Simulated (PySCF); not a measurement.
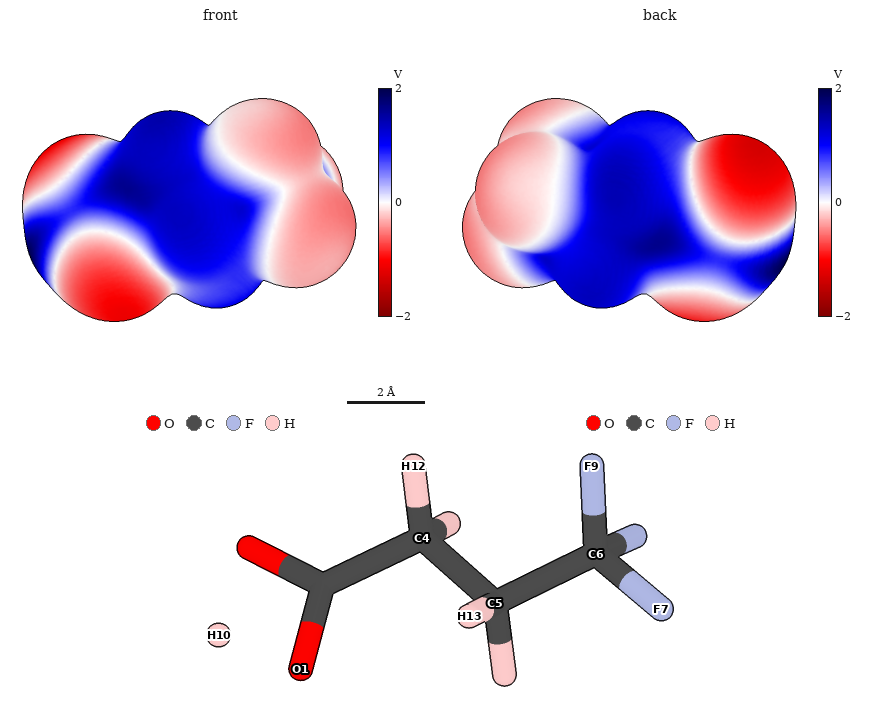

*C$_{4}$H$_{5}$F$_{3}$O$_{2}$. The molecular electrostatic potential painted on the density surface at 0.002 e/bohr³, seen from the front and from behind; the colour scale runs from red (negative) to blue (positive). The bare structure is drawn below in the same view.*

Geometry: GFN2-xTB; at this geometry the atoms fall into two loosely joined parts.

Level of theory: PySCF, PBE0/pcSseg-1, SCF density, in a benzene solvent model, non-relativistic.

Input file:

```
{"job": {"kind": "nmr", "xc": "PBE0", "basis": "pcSseg-1", "solvent": "benzene", "pop": false}, "charge": 0, "multiplicity": 1}
O      2.196279    -0.953087    -0.338185
C      1.785390     0.234830    -0.200743
O      2.752106     1.045069    -0.259061
C      0.363997     0.627982     0.001462
C     -0.554602    -0.592492     0.024563
C     -1.996669    -0.175159     0.230814
F     -2.825931    -1.225945     0.255539
F     -2.175561     0.484362     1.385754
F     -2.435045     0.639092    -0.741638
H      3.280528    -0.176686    -0.413328
H      0.294976     1.186789     0.939533
H      0.082282     1.313840    -0.803058
H     -0.490750    -1.140443    -0.917328
H     -0.277002    -1.268153     0.835677
```

Launched as:

```sh
OMP_NUM_THREADS=1 python ens_run.py task.json out
```

Where is the surface potential most negative and most positive?

Answer. The most negative region (about −1.2 V) lies over O3, the most positive (about +1.9 V) over H10. O3 is a likely acceptor of a hydrogen bond.

How polar is the molecule by this calculation?

Answer. Its dipole moment is 0.53 D.

Time and hardware: the PBE0/pcSseg-1 NMR shielding run behind this (14 atoms in its input) took 26 s of wall time on one thread of Arm Neoverse V1, with a peak memory of 0.89 GiB. The host was shared with other jobs, which can slow a run.
